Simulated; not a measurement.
# Density of states of amorphous SiO₀.₂₄N₁.₁₈

Amorphous SiO₀.₂₄N₁.₁₈. The cell has 82 atoms. It was melted and quenched with a machine-learned potential, then relaxed with the functional used here. Calculated with the PBE functional (a plane-wave cutoff of 420 eV and the Γ point alone). The curves show what each element contributes.

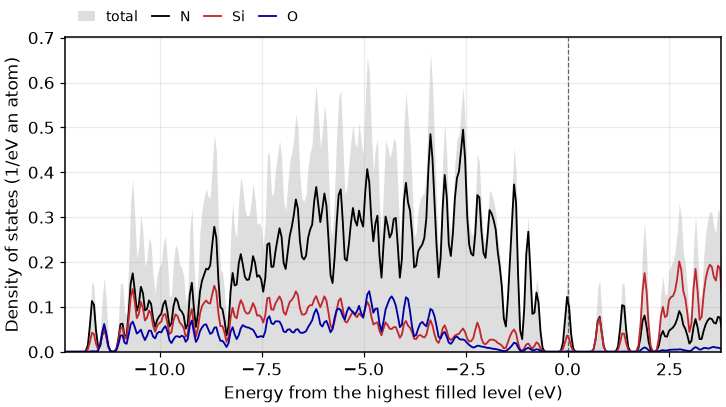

The gap between the highest filled and the lowest empty level is 0.8 eV. Only the Γ point was run; other k-points may narrow this a little. The uppermost 1.5 eV of filled states are mostly N p (about 80 %). The coloured curves come from projections on atomic orbitals, which miss part of the empty states. Gaps from PBE are as a rule too small. Another cell of the same composition would give somewhat different levels, above all at the edges of the gap, where single levels can stand apart from the rest.

Run time: 10 s on 4 threads of Arm Neoverse V2, shared host (SCF and DOS, PBE, Si17N20O4, 82 atoms, k-mesh 1×1×1, cutoff 420 eV).
